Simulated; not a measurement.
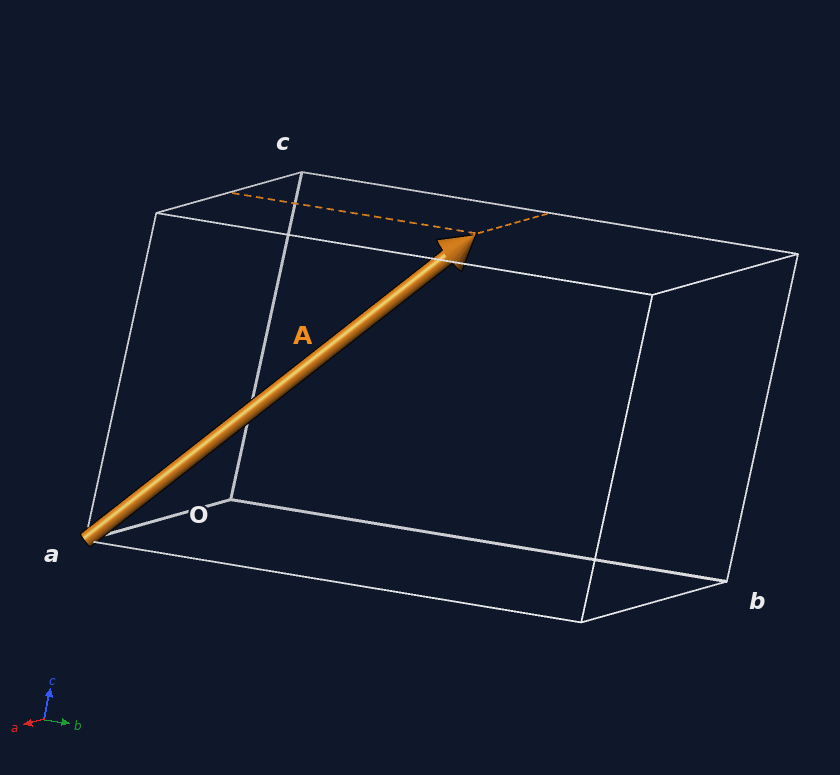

Crystal: K, the input geometry of an electronic-structure calculation (not necessarily at equilibrium); the starting structure was generated, so it need not be a known form of this composition. The arrow starts at a corner of the unit cell and ends on its surface; where a tip isn't a corner, dashed lines run from it parallel to the axes. The drawing is computed from the coordinates (standard cell, symmetry found to 0.002 Å).

a = 4.403 Å, b = 11.504 Å, c = 6.182 Å, α = 90.00°, β = 110.38°, γ = 90.00°.

> Give [uvw] of the arrow.

Arrow A runs from (1, 0, 0) to (1/2, 1/2, 1), so [−1 1 2].

> How long is the vector ua + vb + wc?

18.507 Å.

> In C2/c (No. 15), how many directions are equivalent to A (Laue class 2/m, both senses counted)?

4.

Timing: the calculation behind this (2 atoms in its input) took 15 s (wall time) on 2 threads (processor not recorded). The program was a development build.
